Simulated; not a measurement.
Consider VO2 (1T sheet).

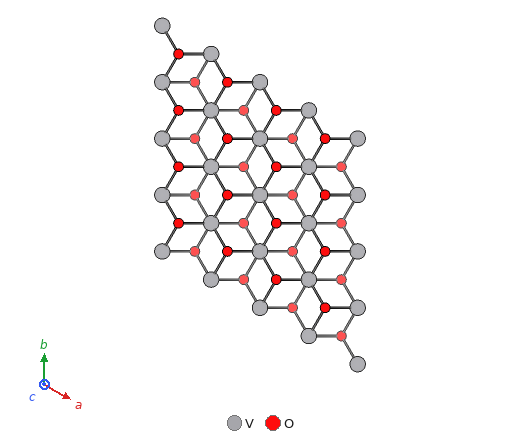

The structure (vanadium grey, oxygen red). 4×4×1 cells are drawn. Some periodic images of atoms are drawn too.

The cell holds 3 atoms: 1 V and 2 O. Its edges and angles: a = 2.785 Å, b = 2.785 Å, c = 28.557 Å, α = 90.0°, β = 90.0°, γ = 120.0°. Vacuum lies along c.

```xyz
3
Lattice="1.9692 -1.9692 0.0000 -1.9692 0.0000 -1.9692 16.4876 16.4876 -16.4876" Properties=species:S:1:pos:R:3
V     5.3055    5.3055   -5.3055
O     5.2369    5.2369   -7.2061
O     5.3740    3.4048   -5.3740
```

The structure was relaxed with LDA. The structure was generated from a model, not taken from a measurement. The runs that relaxed it are not among those shown. The program's search for lower electronic states was switched off, so nothing shows that the state found is the lowest. PAW set soft_2, made with PBE.

A constrained-RPA run (non-magnetic LDA; V t2g + anion p, bands v7 to c2, 6×6×1 mesh, medium accuracy) builds 9 functions on bands 9.0 eV wide, with 13.0 electrons in the window. The bare on-site interaction is 19.7 eV and the bare J 0.75 eV.

Question: Estimate U, U′ and J.

On the V t2g shell, U = 7.54 eV (38 % of the bare value), U′ = 6.34 eV, J = 0.60 eV.

The parent state is non-magnetic and the interaction static (zero frequency); U depends on the window and the orbitals, so it belongs to this model alone. A window that holds the anion p bands defines a model with explicit ligands; its U belongs to that model and is not the U of DFT+U.

The run (SCF and constrained RPA, LDA, VO2, 3 atoms, k-mesh 9×9×1, cutoff 420 eV, screening k-mesh 6×6×1) took 69 s on 8 threads of Arm Neoverse V2, shared host.

[Paths, hosts, dates, memory and timing lines, banners, echoed tables and standing remarks are left out of the program output.]

[Logs are printed without paths, hosts, clocks, repeated set-up lines and the standing remarks that a program may print on its own settings, such as how far it seeks lower states.]

[Runs of the session that timed out or met a known fault of the program may be left out.]

[Hosts, paths, dates, database ids (printed as entryN), source tags and the programs' standing remarks are cut or masked in the printed files.]
